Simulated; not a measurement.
# What passes: linear Li chain; HH set into the chain

The transmission of a linear Li chain; HH set into the chain, at zero bias (PBE). The grey steps count the channels that the perfect lead has open at each energy, the most that could pass. Both spins are treated alike.

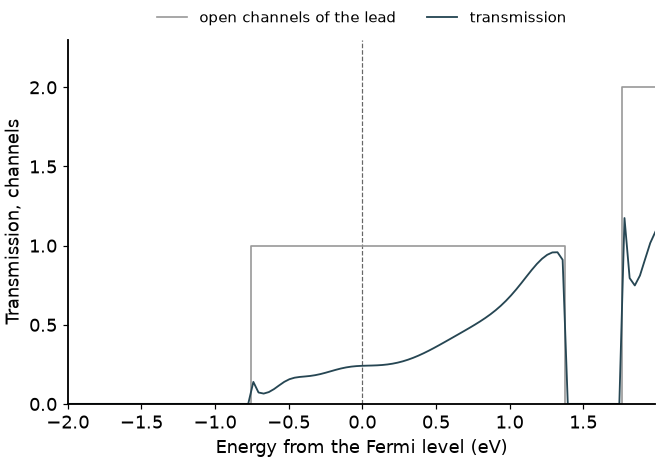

At the Fermi level the lead offers one channel for each spin, of which 0.240 gets through. That makes a conductance of 0.240 G₀ (G₀ = 2e²/h). Within this window the smallest share passes near −0.7 eV: 0.065 of one channel. The leads are straight, evenly spaced chains, which a free chain of such atoms needn't be.

Values given without a source come from calculations.

Cost of the run (SCF, transmission and DOS, PBE, Li13H2, 15 atoms, k-mesh 1×1×3, cutoff 420 eV): 9.6 s of wall time on 4 threads of AMD EPYC 9R45 (Zen 5), shared host.
